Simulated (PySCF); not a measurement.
# Run report: CH$_{6}$BNZn, geometry relaxation

System: CH$_{6}$BNZn.
Method: PBE0-D3(BJ)/def2-SVPD geometry optimisation, gas phase (PySCF 2.14.0).

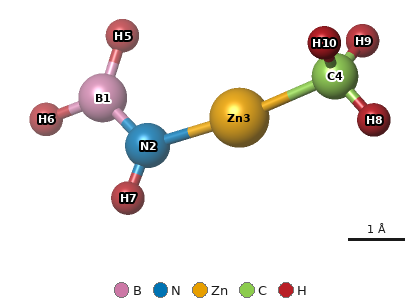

The input geometry (ball-and-stick view, seen at a tilt; atoms are numbered from 1 in the order of the input). Sticks mark near contacts. Bond lengths as drawn: B–H 1.18 Å, B–N 1.39 Å, C–H 1.08 Å, C–Zn 2.02 Å, H–N 1.01 Å and N–Zn 1.89 Å.

## The input
```
{"job": {"xc": "PBE0", "basis": "def2-SVPD", "d3": "d3bj", "grid": 2, "kind": "geom"}, "charge": 0, "multiplicity": 1}
B      1.802820    -0.227184     1.560976
N      0.699459    -0.916999     1.082161
Zn    -0.484867    -0.254825    -0.234437
C     -1.612435     0.639273    -1.645936
H      2.029128     0.845958     1.126239
H      2.495195    -0.708851     2.383068
H      0.555861    -1.831810     1.489797
H     -2.594669     0.187617    -1.727946
H     -1.751004     1.689922    -1.414092
H     -1.139488     0.576899    -2.619829
```

The first line tells a small driver script what to run in PySCF; the rest is the geometry in Å.

Machine: 1 CPU thread, shared host.

Run as:
```bash
OMP_NUM_THREADS=1 python <driver script> task.json out
```

## The program's output
```
step   0  E = -1900.02183352  max force = 0.019748
step   1  E = -1900.02598082  max force = 0.006943
step   2  E = -1900.02642530  max force = 0.002363
step   3  E = -1900.02650690  max force = 0.002446
step   4  E = -1900.02655776  max force = 0.000742
step   5  E = -1900.02656787  max force = 0.000413
optimisation converged
```

## Trajectory as extended XYZ (Å, eV, eV/Å), 6 frames, from step=0 to step=5
```
10
Properties=species:S:1:pos:R:3:forces:R:3 step=0 energy=-51702.22756
B     1.8028   -0.2272    1.5610   -0.4653  -0.1413  -0.2912
N     0.6995   -0.9170    1.0822   -0.7248  -0.1251  -0.5064
Zn   -0.4849   -0.2548   -0.2344   -0.0536   0.4426  -0.3036
C    -1.6124    0.6393   -1.6459    0.7718  -0.7121   1.0155
H     2.0291    0.8460    1.1262    0.2412   0.8188  -0.2733
H     2.4952   -0.7088    2.3831    0.5299  -0.3058   0.5954
H     0.5559   -1.8318    1.4898   -0.0997  -0.1303  -0.0011
H    -2.5947    0.1876   -1.7280   -0.4805  -0.2734   0.0175
H    -1.7510    1.6899   -1.4141   -0.0223   0.5037   0.1965
H    -1.1395    0.5769   -2.6198    0.3034  -0.0771  -0.4494
10
Properties=species:S:1:pos:R:3:forces:R:3 step=1 energy=-51702.34041
B     1.7464   -0.2321    1.5187   -0.0232  -0.0867   0.0292
N     0.6358   -0.9226    1.0334    0.3570  -0.1219   0.3484
Zn   -0.3991   -0.1296   -0.2455   -0.3284  -0.0905  -0.1968
C    -1.5484    0.6169   -1.5819    0.0144   0.2461  -0.1430
H     1.9903    0.8747    1.0780    0.0039   0.0494  -0.0248
H     2.4647   -0.7150    2.3650    0.0444   0.0156   0.0265
H     0.4639   -1.8429    1.4230   -0.0343   0.0397  -0.0487
H    -2.5277    0.1176   -1.6235    0.0184  -0.0418   0.0431
H    -1.7305    1.6843   -1.3850   -0.0418   0.0136  -0.0119
H    -1.0957    0.5487   -2.5824   -0.0104  -0.0236  -0.0220
10
Properties=species:S:1:pos:R:3:forces:R:3 step=2 energy=-51702.35251
B     1.7585   -0.2392    1.5317   -0.0753   0.0250  -0.0731
N     0.6476   -0.9300    1.0466    0.1215   0.0379   0.0700
Zn   -0.4159   -0.1453   -0.2488   -0.0912  -0.1118  -0.0009
C    -1.5573    0.6280   -1.5953    0.0665   0.1182  -0.0261
H     1.9875    0.8685    1.0794    0.0401   0.0181   0.0208
H     2.4868   -0.7098    2.3786   -0.0044   0.0009  -0.0043
H     0.4762   -1.8492    1.4361   -0.0508  -0.0226  -0.0266
H    -2.5353    0.1258   -1.6344    0.0008  -0.0286   0.0235
H    -1.7425    1.6952   -1.3974   -0.0058  -0.0189   0.0061
H    -1.1060    0.5560   -2.5966   -0.0014  -0.0181   0.0107
10
Properties=species:S:1:pos:R:3:forces:R:3 step=3 energy=-51702.35473
B     1.7530   -0.2323    1.5228    0.0115  -0.0431   0.0341
N     0.6471   -0.9390    1.0508   -0.0040   0.1258  -0.0781
Zn   -0.4292   -0.1654   -0.2471   -0.0088  -0.0740   0.0381
C    -1.5543    0.6317   -1.5949    0.0358   0.0329   0.0045
H     1.9924    0.8773    1.0776   -0.0488  -0.0299  -0.0220
H     2.4836   -0.6998    2.3695    0.0132   0.0029   0.0087
H     0.4781   -1.8581    1.4424    0.0012   0.0098  -0.0039
H    -2.5331    0.1305   -1.6352   -0.0055  -0.0052   0.0010
H    -1.7367    1.6979   -1.3912    0.0057  -0.0147   0.0063
H    -1.1010    0.5574   -2.5950   -0.0002  -0.0045   0.0113
10
Properties=species:S:1:pos:R:3:forces:R:3 step=4 energy=-51702.35611
B     1.7482   -0.2315    1.5181    0.0135   0.0125   0.0034
N     0.6453   -0.9444    1.0520   -0.0374   0.0121  -0.0382
Zn   -0.4366   -0.1809   -0.2437    0.0208  -0.0176   0.0262
C    -1.5472    0.6335   -1.5901   -0.0073  -0.0194   0.0065
H     1.9661    0.8756    1.0570    0.0004  -0.0062   0.0039
H     2.4897   -0.6834    2.3644   -0.0066   0.0000  -0.0051
H     0.4781   -1.8632    1.4449    0.0130   0.0013   0.0104
H    -2.5284    0.1364   -1.6344   -0.0050   0.0120  -0.0129
H    -1.7244    1.6988   -1.3799    0.0076  -0.0001   0.0038
H    -1.0910    0.5591   -2.5885    0.0010   0.0054   0.0021
10
Properties=species:S:1:pos:R:3:forces:R:3 step=5 energy=-51702.35639
B     1.7461   -0.2299    1.5151    0.0078   0.0077   0.0022
N     0.6443   -0.9468    1.0522   -0.0159  -0.0053  -0.0109
Zn   -0.4390   -0.1873   -0.2420    0.0006  -0.0006   0.0000
C    -1.5460    0.6324   -1.5883   -0.0105  -0.0212   0.0069
H     1.9601    0.8764    1.0514    0.0025   0.0006   0.0015
H     2.4896   -0.6782    2.3613   -0.0029  -0.0011  -0.0018
H     0.4807   -1.8650    1.4479    0.0104   0.0011   0.0083
H    -2.5296    0.1406   -1.6375   -0.0012   0.0093  -0.0080
H    -1.7185    1.6977   -1.3745    0.0057   0.0048   0.0030
H    -1.0878    0.5600   -2.5858    0.0033   0.0048  -0.0012
```

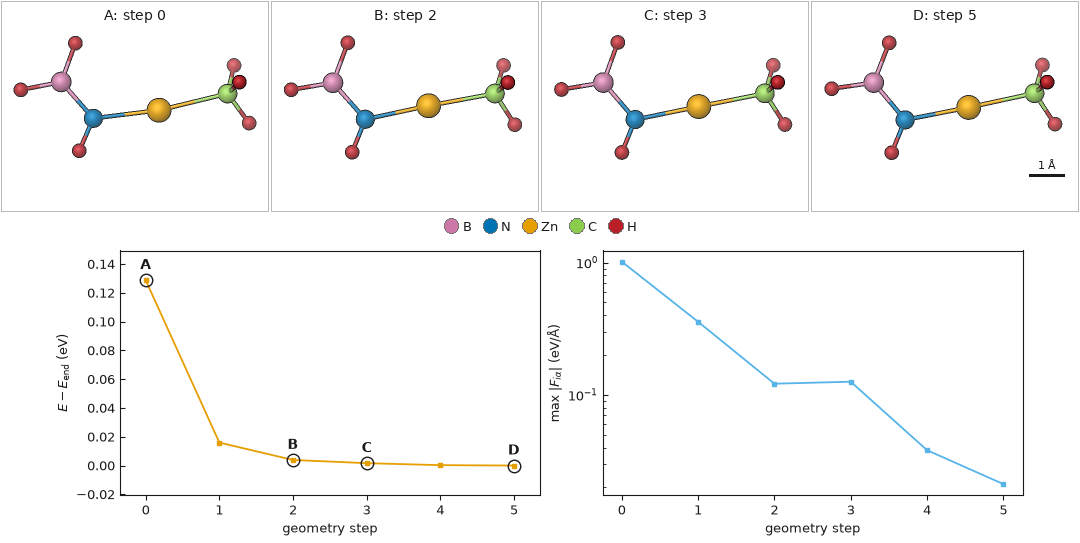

Frames of the relaxation (ball-and-stick view, seen at a tilt) above the curves, on which the letters mark them (steps are counted from 0).

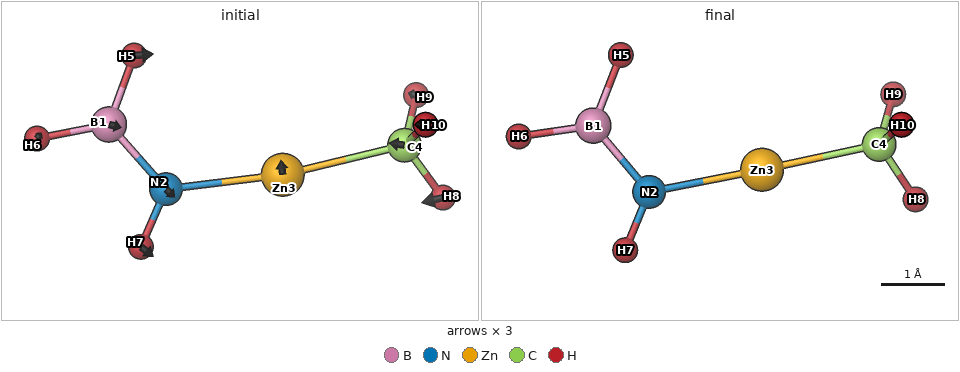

Before (left) and after (right) the relaxation, at one scale (ball-and-stick view, seen at a tilt). The black arrows give the displacements, magnified 3 times. The energy falls by 0.129 eV in 5 geometry steps. Largest force component: 1 eV/Å at the start, 0.021 eV/Å at the end. H8 moves most after the best rigid fit: 0.12 Å. By element the largest moves are H 0.12 Å, C 0.09 Å, Zn 0.08 Å, B 0.07 Å, N 0.07 Å. Distances before and after: Zn3–C4 2.016 → 1.926 Å, N2–Zn3 1.891 → 1.851 Å, B1–H5 1.180 → 1.219 Å, B1–H6 1.178 → 1.212 Å. Among the angles that change: N2–Zn3–C4 173.4° → 178.9°, B1–N2–Zn3 124.4° → 118.9°, Zn3–N2–H7 120.6° → 123.4°. (Atoms are counted from 1 in the order of the input.)

## Summary

```tsv
quantity	value
outcome	converged
total energy	−1900.026568 hartree
dipole moment	2.34 D
point group	C1
wall time	42 s
peak memory	0.59 GiB
```

Hardware used: one thread of Arm Neoverse V2. The machine was shared with other jobs.
